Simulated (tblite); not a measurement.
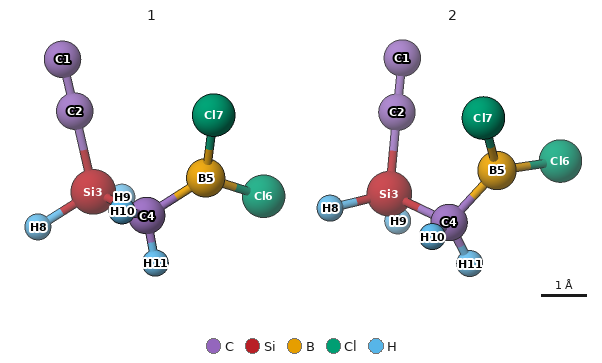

Two geometries of C₃H₄BCl₂Si (multiplicity 2), drawn at one scale. One is the start of a relaxation, the other its converged end. A ball-and-stick model, seen at a tilt.

Theory: GFN2-xTB geometry optimisation, gas phase (tblite 0.8.0). 

Q: Which geometry has the lower energy?

A: Structure 1 is the relaxed one. The atom that moves furthest after the best rigid fit is C1 (0.97 Å). By element the largest moves are C 0.97 Å, Cl 0.84 Å, H 0.78 Å, B 0.28 Å, Si 0.20 Å. Near-neighbour distances that change, for instance: B5–Cl7 1.846 → 1.720 Å, B5–Cl6 1.840 → 1.728 Å, Si3–C4 1.844 → 1.926 Å, C2–Si3 1.826 → 1.867 Å. Bond angles that change, for instance: Si3–C4–H10 113.2° → 107.4°, C4–B5–Cl7 116.7° → 121.5°, Si3–C4–H11 109.6° → 105.6°. Among other motions, groups turn about Si3–C4 by about 45°. The energy falls by 46.3 kJ/mol in 117 geometry steps. The run took 0.7 s on 1 thread of Arm Neoverse V2 (shared host).
